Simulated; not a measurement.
Molecular dynamics, with input and output: BNH5OF (part 1 of 4)

The run: molecular dynamics of BNH5OF. Method and program: RHF/def2-SVP.

It belongs to a series of runs on one base structure; here: dynamics from the highest image of the converged band.

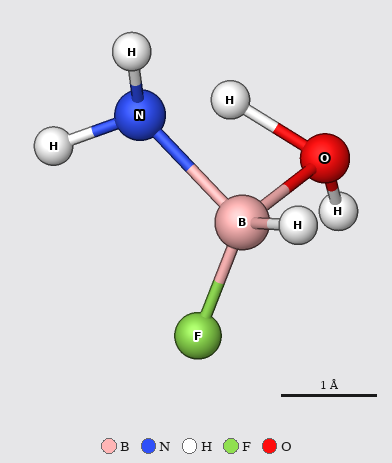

Figure 1. The starting structure (ball-and-stick view, seen at a tilt). Bond lengths as drawn: B–F 1.37 Å, B–H 1.20 Å, B–N 1.57 Å, B–O 1.59 Å, H–N 1.00 to 1.01 Å and H–O 0.95 to 1.17 Å.

Input
```yaml
crystal:
  periodic: [false, false, false]
  atoms:
    - { symbol: B, position_ang: [-0.041348, 0.258875, 0.246139] }
    - { symbol: "N", position_ang: [-0.001842, 0.031574, 1.798996] }
    - { symbol: H, position_ang: [-0.734502, -0.558048, 2.154653] }
    - { symbol: H, position_ang: [0.876551, -0.239666, 2.202854] }
    - { symbol: H, position_ang: [0.96882, 0.014732, -0.35963] }
    - { symbol: F, position_ang: [-1.210516, -0.212536, -0.285493] }
    - { symbol: O, position_ang: [-0.217479, 1.817914, 0.492429] }
    - { symbol: H, position_ang: [-1.02395, 2.172959, 0.142788] }
    - { symbol: H, position_ang: [-0.237934, 1.313894, 1.550065] }
basis:
  gaussian: { orbitals: def2-SVP }
hamiltonian:
  xc: hf
md:
  timestep: 0.5
  n_steps: 200
  ensemble: nve
  temperature: 100.0
  initial_velocities: maxwell_boltzmann
  seed: 8239
```

Hardware: 1 thread of Arm Neoverse V1, 24 GiB of memory available, shared host.

Run as:
```bash
dft run input.yaml --threads 1 --pin off --max-ram 2048MiB --backend cpu --events-out ev --progress --plain --runs-dir out
```

What the program printed
```
Engine: dft, aarch64-unknown-linux-gnu
Functional definition: HF
  exchange = exact_x
  correlation = 0
883 factors; integrals over basis functions are off by at most 3.8e-4 eV
mean field evaluation 1: about -6968.6256 eV, gradient 3.9e1 eV
mean field evaluation 2: about -6968.7706 eV, gradient 3.9e1 eV
mean field evaluation 4: about -6971.8162 eV, gradient 2.8e0 eV
mean field evaluation 8: about -6971.8507 eV, gradient 2.2e-1 eV
mean field -6971.85079759 eV, -256.2107911212 hartree, gradient 2.4e-5 eV, S^2 0.000000; 0 other end points of the search recorded, 0 dependent functions left out
the calculation of the forces begins
reference -6971.85079759 eV, -256.2107911212 hartree; 17, 17 occupied and 64, 64 virtual orbitals, 883 factors
md step     0: t =     0.00 fs  T =   100.0 K  F+E_penalty+E_count = -6971.85079759 eV  E_kin = 0.090482 eV  conserved = -6971.76031559 eV  (35 SCF iters)
these checks for a lower state are left out or cut short: starts, cluster_reference, orbital_swaps, neighbouring_geometries, increment
883 factors; integrals over basis functions are off by at most 3.8e-4 eV
mean field evaluation 16: about -6971.8490 eV, gradient 1.3e-3 eV
mean field -6971.84901978 eV, -256.2107257880 hartree, gradient 5.8e-6 eV, S^2 0.000000; 0 other end points of the search recorded, 0 dependent functions left out
the calculation of the forces begins
reference -6971.84901978 eV, -256.2107257880 hartree; 17, 17 occupied and 64, 64 virtual orbitals, 883 factors
md step     1: t =     0.50 fs  T =    98.1 K  F+E_penalty+E_count = -6971.84901978 eV  E_kin = 0.088744 eV  conserved = -6971.76027617 eV  (37 SCF iters)
[... from here on the SCF iterations and repeated set-up lines of each step are left out, up to the last step ...]
md step     2: t =     1.00 fs  T =    93.3 K  F+E_penalty+E_count = -6971.84455726 eV  E_kin = 0.084400 eV  conserved = -6971.76015749 eV  (37 SCF iters)
md step     3: t =     1.50 fs  T =    87.6 K  F+E_penalty+E_count = -6971.83927418 eV  E_kin = 0.079263 eV  conserved = -6971.76001077 eV  (37 SCF iters)
md step     4: t =     2.00 fs  T =    83.5 K  F+E_penalty+E_count = -6971.83545851 eV  E_kin = 0.075556 eV  conserved = -6971.75990273 eV  (36 SCF iters)
md step     5: t =     2.50 fs  T =    82.8 K  F+E_penalty+E_count = -6971.83480587 eV  E_kin = 0.074931 eV  conserved = -6971.75987534 eV  (37 SCF iters)
md step     6: t =     3.00 fs  T =    86.1 K  F+E_penalty+E_count = -6971.83778537 eV  E_kin = 0.077866 eV  conserved = -6971.75991940 eV  (36 SCF iters)
md step     7: t =     3.50 fs  T =    92.6 K  F+E_penalty+E_count = -6971.84377924 eV  E_kin = 0.083795 eV  conserved = -6971.75998403 eV  (38 SCF iters)
md step     8: t =     4.00 fs  T =   101.5 K  F+E_penalty+E_count = -6971.85185605 eV  E_kin = 0.091841 eV  conserved = -6971.76001471 eV  (36 SCF iters)
md step     9: t =     4.50 fs  T =   112.3 K  F+E_penalty+E_count = -6971.86161764 eV  E_kin = 0.101629 eV  conserved = -6971.75998902 eV  (37 SCF iters)
md step    10: t =     5.00 fs  T =   125.6 K  F+E_penalty+E_count = -6971.87357354 eV  E_kin = 0.113645 eV  conserved = -6971.75992850 eV  (37 SCF iters)
md step    11: t =     5.50 fs  T =   142.5 K  F+E_penalty+E_count = -6971.88884419 eV  E_kin = 0.128957 eV  conserved = -6971.75988679 eV  (37 SCF iters)
md step    12: t =     6.00 fs  T =   164.1 K  F+E_penalty+E_count = -6971.90837214 eV  E_kin = 0.148450 eV  conserved = -6971.75992198 eV  (36 SCF iters)
md step    13: t =     6.50 fs  T =   190.1 K  F+E_penalty+E_count = -6971.93205812 eV  E_kin = 0.171994 eV  conserved = -6971.76006423 eV  (37 SCF iters)
md step    14: t =     7.00 fs  T =   218.9 K  F+E_penalty+E_count = -6971.95831368 eV  E_kin = 0.198027 eV  conserved = -6971.76028716 eV  (36 SCF iters)
md step    15: t =     7.50 fs  T =   247.5 K  F+E_penalty+E_count = -6971.98445270 eV  E_kin = 0.223954 eV  conserved = -6971.76049824 eV  (37 SCF iters)
md step    16: t =     8.00 fs  T =   273.5 K  F+E_penalty+E_count = -6972.00802117 eV  E_kin = 0.247445 eV  conserved = -6971.76057577 eV  (36 SCF iters)
md step    17: t =     8.50 fs  T =   296.2 K  F+E_penalty+E_count = -6972.02847627 eV  E_kin = 0.268014 eV  conserved = -6971.76046256 eV  (36 SCF iters)
md step    18: t =     9.00 fs  T =   317.9 K  F+E_penalty+E_count = -6972.04787487 eV  E_kin = 0.287622 eV  conserved = -6971.76025330 eV  (36 SCF iters)
md step    19: t =     9.50 fs  T =   341.8 K  F+E_penalty+E_count = -6972.06941644 eV  E_kin = 0.309258 eV  conserved = -6971.76015851 eV  (58 SCF iters)
md step    20: t =    10.00 fs  T =   369.3 K  F+E_penalty+E_count = -6972.09446586 eV  E_kin = 0.334146 eV  conserved = -6971.76031998 eV  (37 SCF iters)
md step    21: t =    10.50 fs  T =   397.8 K  F+E_penalty+E_count = -6972.12063086 eV  E_kin = 0.359966 eV  conserved = -6971.76066440 eV  (37 SCF iters)
md step    22: t =    11.00 fs  T =   422.1 K  F+E_penalty+E_count = -6972.14287591 eV  E_kin = 0.381906 eV  conserved = -6971.76096970 eV  (36 SCF iters)
md step    23: t =    11.50 fs  T =   437.3 K  F+E_penalty+E_count = -6972.15675927 eV  E_kin = 0.395706 eV  conserved = -6971.76105330 eV  (36 SCF iters)
md step    24: t =    12.00 fs  T =   442.4 K  F+E_penalty+E_count = -6972.16116641 eV  E_kin = 0.400290 eV  conserved = -6971.76087684 eV  (36 SCF iters)
md step    25: t =    12.50 fs  T =   440.3 K  F+E_penalty+E_count = -6972.15895799 eV  E_kin = 0.398436 eV  conserved = -6971.76052217 eV  (37 SCF iters)
md step    26: t =    13.00 fs  T =   437.3 K  F+E_penalty+E_count = -6972.15576249 eV  E_kin = 0.395639 eV  conserved = -6971.76012394 eV  (36 SCF iters)
md step    27: t =    13.50 fs  T =   439.9 K  F+E_penalty+E_count = -6972.15787754 eV  E_kin = 0.398057 eV  conserved = -6971.75982032 eV  (37 SCF iters)
md step    28: t =    14.00 fs  T =   453.5 K  F+E_penalty+E_count = -6972.17007089 eV  E_kin = 0.410347 eV  conserved = -6971.75972343 eV  (37 SCF iters)
md step    29: t =    14.50 fs  T =   479.6 K  F+E_penalty+E_count = -6972.19380064 eV  E_kin = 0.433908 eV  conserved = -6971.75989266 eV  (37 SCF iters)
md step    30: t =    15.00 fs  T =   515.0 K  F+E_penalty+E_count = -6972.22632530 eV  E_kin = 0.466026 eV  conserved = -6971.76029979 eV  (37 SCF iters)
md step    31: t =    15.50 fs  T =   553.1 K  F+E_penalty+E_count = -6972.26124944 eV  E_kin = 0.500452 eV  conserved = -6971.76079749 eV  (37 SCF iters)
md step    32: t =    16.00 fs  T =   585.5 K  F+E_penalty+E_count = -6972.29092819 eV  E_kin = 0.529797 eV  conserved = -6971.76113164 eV  (37 SCF iters)
md step    33: t =    16.50 fs  T =   607.1 K  F+E_penalty+E_count = -6972.31039094 eV  E_kin = 0.549330 eV  conserved = -6971.76106138 eV  (37 SCF iters)
md step    34: t =    17.00 fs  T =   619.2 K  F+E_penalty+E_count = -6972.32083277 eV  E_kin = 0.560250 eV  conserved = -6971.76058300 eV  (37 SCF iters)
md step    35: t =    17.50 fs  T =   629.3 K  F+E_penalty+E_count = -6972.32942038 eV  E_kin = 0.569367 eV  conserved = -6971.76005387 eV  (37 SCF iters)
md step    36: t =    18.00 fs  T =   645.4 K  F+E_penalty+E_count = -6972.34391649 eV  E_kin = 0.583975 eV  conserved = -6971.75994158 eV  (37 SCF iters)
md step    37: t =    18.50 fs  T =   669.3 K  F+E_penalty+E_count = -6972.36593536 eV  E_kin = 0.605586 eV  conserved = -6971.76034917 eV  (37 SCF iters)
md step    38: t =    19.00 fs  T =   694.7 K  F+E_penalty+E_count = -6972.38945565 eV  E_kin = 0.628545 eV  conserved = -6971.76091027 eV  (37 SCF iters)
md step    39: t =    19.50 fs  T =   712.7 K  F+E_penalty+E_count = -6972.40603851 eV  E_kin = 0.644844 eV  conserved = -6971.76119453 eV  (37 SCF iters)
md step    40: t =    20.00 fs  T =   718.5 K  F+E_penalty+E_count = -6972.41118810 eV  E_kin = 0.650119 eV  conserved = -6971.76106893 eV  (37 SCF iters)
md step    41: t =    20.50 fs  T =   713.9 K  F+E_penalty+E_count = -6972.40659083 eV  E_kin = 0.645916 eV  conserved = -6971.76067483 eV  (37 SCF iters)
md step    42: t =    21.00 fs  T =   705.1 K  F+E_penalty+E_count = -6972.39819964 eV  E_kin = 0.637971 eV  conserved = -6971.76022879 eV  (37 SCF iters)
md step    43: t =    21.50 fs  T =   699.6 K  F+E_penalty+E_count = -6972.39293077 eV  E_kin = 0.633032 eV  conserved = -6971.75989888 eV  (37 SCF iters)
md step    44: t =    22.00 fs  T =   703.1 K  F+E_penalty+E_count = -6972.39593085 eV  E_kin = 0.636144 eV  conserved = -6971.75978697 eV  (37 SCF iters)
md step    45: t =    22.50 fs  T =   717.2 K  F+E_penalty+E_count = -6972.40887942 eV  E_kin = 0.648943 eV  conserved = -6971.75993635 eV  (37 SCF iters)
md step    46: t =    23.00 fs  T =   739.4 K  F+E_penalty+E_count = -6972.42933075 eV  E_kin = 0.669018 eV  conserved = -6971.76031262 eV  (37 SCF iters)
md step    47: t =    23.50 fs  T =   763.3 K  F+E_penalty+E_count = -6972.45139584 eV  E_kin = 0.690631 eV  conserved = -6971.76076493 eV  (37 SCF iters)
md step    48: t =    24.00 fs  T =   781.6 K  F+E_penalty+E_count = -6972.46825791 eV  E_kin = 0.707231 eV  conserved = -6971.76102736 eV  (37 SCF iters)
md step    49: t =    24.50 fs  T =   790.7 K  F+E_penalty+E_count = -6972.47629474 eV  E_kin = 0.715446 eV  conserved = -6971.76084914 eV  (36 SCF iters)
md step    50: t =    25.00 fs  T =   794.0 K  F+E_penalty+E_count = -6972.47865144 eV  E_kin = 0.718394 eV  conserved = -6971.76025793 eV  (36 SCF iters)
md step    51: t =    25.50 fs  T =   801.0 K  F+E_penalty+E_count = -6972.48444633 eV  E_kin = 0.724746 eV  conserved = -6971.75970019 eV  (58 SCF iters)
md step    52: t =    26.00 fs  T =   820.4 K  F+E_penalty+E_count = -6972.50200109 eV  E_kin = 0.742292 eV  conserved = -6971.75970861 eV  (36 SCF iters)
md step    53: t =    26.50 fs  T =   851.9 K  F+E_penalty+E_count = -6972.53115260 eV  E_kin = 0.770831 eV  conserved = -6971.76032169 eV  (37 SCF iters)
md step    54: t =    27.00 fs  T =   886.0 K  F+E_penalty+E_count = -6972.56272888 eV  E_kin = 0.801704 eV  conserved = -6971.76102441 eV  (37 SCF iters)
md step    55: t =    27.50 fs  T =   911.4 K  F+E_penalty+E_count = -6972.58596489 eV  E_kin = 0.824653 eV  conserved = -6971.76131147 eV  (37 SCF iters)
md step    56: t =    28.00 fs  T =   922.8 K  F+E_penalty+E_count = -6972.59605637 eV  E_kin = 0.834949 eV  conserved = -6971.76110738 eV  (37 SCF iters)
md step    57: t =    28.50 fs  T =   922.8 K  F+E_penalty+E_count = -6972.59565532 eV  E_kin = 0.834992 eV  conserved = -6971.76066353 eV  (36 SCF iters)
md step    58: t =    29.00 fs  T =   918.5 K  F+E_penalty+E_count = -6972.59135756 eV  E_kin = 0.831099 eV  conserved = -6971.76025860 eV  (37 SCF iters)
md step    59: t =    29.50 fs  T =   916.6 K  F+E_penalty+E_count = -6972.58942917 eV  E_kin = 0.829386 eV  conserved = -6971.76004344 eV  (37 SCF iters)
md step    60: t =    30.00 fs  T =   920.9 K  F+E_penalty+E_count = -6972.59327676 eV  E_kin = 0.833222 eV  conserved = -6971.76005441 eV  (37 SCF iters)
md step    61: t =    30.50 fs  T =   931.1 K  F+E_penalty+E_count = -6972.60271672 eV  E_kin = 0.842447 eV  conserved = -6971.76026985 eV  (37 SCF iters)
md step    62: t =    31.00 fs  T =   943.5 K  F+E_penalty+E_count = -6972.61431291 eV  E_kin = 0.853690 eV  conserved = -6971.76062308 eV  (37 SCF iters)
md step    63: t =    31.50 fs  T =   952.2 K  F+E_penalty+E_count = -6972.62257850 eV  E_kin = 0.861609 eV  conserved = -6971.76096921 eV  (37 SCF iters)
md step    64: t =    32.00 fs  T =   951.9 K  F+E_penalty+E_count = -6972.62240870 eV  E_kin = 0.861329 eV  conserved = -6971.76107991 eV  (37 SCF iters)
md step    65: t =    32.50 fs  T =   941.5 K  F+E_penalty+E_count = -6972.61261735 eV  E_kin = 0.851858 eV  conserved = -6971.76075932 eV  (36 SCF iters)
md step    66: t =    33.00 fs  T =   926.8 K  F+E_penalty+E_count = -6972.59865984 eV  E_kin = 0.838579 eV  conserved = -6971.76008088 eV  (37 SCF iters)
md step    67: t =    33.50 fs  T =   919.1 K  F+E_penalty+E_count = -6972.59113768 eV  E_kin = 0.831640 eV  conserved = -6971.75949751 eV  (37 SCF iters)
md step    68: t =    34.00 fs  T =   927.7 K  F+E_penalty+E_count = -6972.59889199 eV  E_kin = 0.839377 eV  conserved = -6971.75951495 eV  (36 SCF iters)
md step    69: t =    34.50 fs  T =   952.1 K  F+E_penalty+E_count = -6972.62166272 eV  E_kin = 0.861511 eV  conserved = -6971.76015168 eV  (37 SCF iters)
md step    70: t =    35.00 fs  T =   982.5 K  F+E_penalty+E_count = -6972.64986411 eV  E_kin = 0.888973 eV  conserved = -6971.76089069 eV  (36 SCF iters)
md step    71: t =    35.50 fs  T =  1006.7 K  F+E_penalty+E_count = -6972.67210798 eV  E_kin = 0.910897 eV  conserved = -6971.76121070 eV  (37 SCF iters)
md step    72: t =    36.00 fs  T =  1019.0 K  F+E_penalty+E_count = -6972.68304037 eV  E_kin = 0.922034 eV  conserved = -6971.76100677 eV  (38 SCF iters)
md step    73: t =    36.50 fs  T =  1022.0 K  F+E_penalty+E_count = -6972.68525771 eV  E_kin = 0.924730 eV  conserved = -6971.76052810 eV  (37 SCF iters)
md step    74: t =    37.00 fs  T =  1023.1 K  F+E_penalty+E_count = -6972.68581327 eV  E_kin = 0.925721 eV  conserved = -6971.76009185 eV  (37 SCF iters)
md step    75: t =    37.50 fs  T =  1029.5 K  F+E_penalty+E_count = -6972.69137727 eV  E_kin = 0.931483 eV  conserved = -6971.75989470 eV  (38 SCF iters)
md step    76: t =    38.00 fs  T =  1044.5 K  F+E_penalty+E_count = -6972.70503352 eV  E_kin = 0.945048 eV  conserved = -6971.75998595 eV  (37 SCF iters)
md step    77: t =    38.50 fs  T =  1066.5 K  F+E_penalty+E_count = -6972.72534589 eV  E_kin = 0.965028 eV  conserved = -6971.76031835 eV  (37 SCF iters)
md step    78: t =    39.00 fs  T =  1090.0 K  F+E_penalty+E_count = -6972.74707396 eV  E_kin = 0.986291 eV  conserved = -6971.76078300 eV  (37 SCF iters)
md step    79: t =    39.50 fs  T =  1107.2 K  F+E_penalty+E_count = -6972.76302714 eV  E_kin = 1.001829 eV  conserved = -6971.76119786 eV  (37 SCF iters)
md step    80: t =    40.00 fs  T =  1111.6 K  F+E_penalty+E_count = -6972.76708105 eV  E_kin = 1.005767 eV  conserved = -6971.76131372 eV  (37 SCF iters)
md step    81: t =    40.50 fs  T =  1102.0 K  F+E_penalty+E_count = -6972.75802479 eV  E_kin = 0.997084 eV  conserved = -6971.76094090 eV  (36 SCF iters)
md step    82: t =    41.00 fs  T =  1085.2 K  F+E_penalty+E_count = -6972.74213626 eV  E_kin = 0.981935 eV  conserved = -6971.76020119 eV  (37 SCF iters)
md step    83: t =    41.50 fs  T =  1073.5 K  F+E_penalty+E_count = -6972.73092970 eV  E_kin = 0.971318 eV  conserved = -6971.75961174 eV  (36 SCF iters)
md step    84: t =    42.00 fs  T =  1076.0 K  F+E_penalty+E_count = -6972.73331069 eV  E_kin = 0.973623 eV  conserved = -6971.75968719 eV  (38 SCF iters)
md step    85: t =    42.50 fs  T =  1091.7 K  F+E_penalty+E_count = -6972.74816949 eV  E_kin = 0.987805 eV  conserved = -6971.76036460 eV  (37 SCF iters)
md step    86: t =    43.00 fs  T =  1109.9 K  F+E_penalty+E_count = -6972.76532418 eV  E_kin = 1.004274 eV  conserved = -6971.76105052 eV  (37 SCF iters)
md step    87: t =    43.50 fs  T =  1119.4 K  F+E_penalty+E_count = -6972.77414381 eV  E_kin = 1.012899 eV  conserved = -6971.76124477 eV  (37 SCF iters)
md step    88: t =    44.00 fs  T =  1116.5 K  F+E_penalty+E_count = -6972.77117782 eV  E_kin = 1.010265 eV  conserved = -6971.76091314 eV  (37 SCF iters)
md step    89: t =    44.50 fs  T =  1105.9 K  F+E_penalty+E_count = -6972.76103727 eV  E_kin = 1.000683 eV  conserved = -6971.76035457 eV  (37 SCF iters)
md step    90: t =    45.00 fs  T =  1096.6 K  F+E_penalty+E_count = -6972.75209784 eV  E_kin = 0.992201 eV  conserved = -6971.75989705 eV  (37 SCF iters)
md step    91: t =    45.50 fs  T =  1096.0 K  F+E_penalty+E_count = -6972.75142525 eV  E_kin = 0.991694 eV  conserved = -6971.75973168 eV  (38 SCF iters)
md step    92: t =    46.00 fs  T =  1107.1 K  F+E_penalty+E_count = -6972.76163968 eV  E_kin = 1.001746 eV  conserved = -6971.75989411 eV  (38 SCF iters)
md step    93: t =    46.50 fs  T =  1127.2 K  F+E_penalty+E_count = -6972.78022139 eV  E_kin = 1.019916 eV  conserved = -6971.76030523 eV  (38 SCF iters)
md step    94: t =    47.00 fs  T =  1149.3 K  F+E_penalty+E_count = -6972.80073233 eV  E_kin = 1.039924 eV  conserved = -6971.76080840 eV  (38 SCF iters)
md step    95: t =    47.50 fs  T =  1165.1 K  F+E_penalty+E_count = -6972.81536408 eV  E_kin = 1.054174 eV  conserved = -6971.76119037 eV  (38 SCF iters)
md step    96: t =    48.00 fs  T =  1168.3 K  F+E_penalty+E_count = -6972.81835455 eV  E_kin = 1.057124 eV  conserved = -6971.76123095 eV  (38 SCF iters)
md step    97: t =    48.50 fs  T =  1158.8 K  F+E_penalty+E_count = -6972.80933452 eV  E_kin = 1.048497 eV  conserved = -6971.76083773 eV  (37 SCF iters)
md step    98: t =    49.00 fs  T =  1143.1 K  F+E_penalty+E_count = -6972.79449811 eV  E_kin = 1.034287 eV  conserved = -6971.76021152 eV  (37 SCF iters)
md step    99: t =    49.50 fs  T =  1131.2 K  F+E_penalty+E_count = -6972.78340087 eV  E_kin = 1.023567 eV  conserved = -6971.75983351 eV  (37 SCF iters)
md step   100: t =    50.00 fs  T =  1129.8 K  F+E_penalty+E_count = -6972.78218146 eV  E_kin = 1.022231 eV  conserved = -6971.75995088 eV  (37 SCF iters)
md step   101: t =    50.50 fs  T =  1136.9 K  F+E_penalty+E_count = -6972.78918961 eV  E_kin = 1.028735 eV  conserved = -6971.76045489 eV  (37 SCF iters)
md step   102: t =    51.00 fs  T =  1144.9 K  F+E_penalty+E_count = -6972.79687416 eV  E_kin = 1.035966 eV  conserved = -6971.76090818 eV  (37 SCF iters)
md step   103: t =    51.50 fs  T =  1146.3 K  F+E_penalty+E_count = -6972.79819341 eV  E_kin = 1.037186 eV  conserved = -6971.76100744 eV  (36 SCF iters)
md step   104: t =    52.00 fs  T =  1138.9 K  F+E_penalty+E_count = -6972.79130137 eV  E_kin = 1.030543 eV  conserved = -6971.76075831 eV  (37 SCF iters)
md step   105: t =    52.50 fs  T =  1126.6 K  F+E_penalty+E_count = -6972.77975168 eV  E_kin = 1.019405 eV  conserved = -6971.76034712 eV  (37 SCF iters)
md step   106: t =    53.00 fs  T =  1116.0 K  F+E_penalty+E_count = -6972.76979054 eV  E_kin = 1.009814 eV  conserved = -6971.75997691 eV  (38 SCF iters)
md step   107: t =    53.50 fs  T =  1113.3 K  F+E_penalty+E_count = -6972.76716359 eV  E_kin = 1.007365 eV  conserved = -6971.75979857 eV  (37 SCF iters)
md step   108: t =    54.00 fs  T =  1121.5 K  F+E_penalty+E_count = -6972.77465910 eV  E_kin = 1.014766 eV  conserved = -6971.75989298 eV  (37 SCF iters)
```

Time and hardware: the run behind this (9 atoms in its input) needed 3.5 min of wall time on one thread of Arm Neoverse V1. The machine was shared, and the program was a development build.
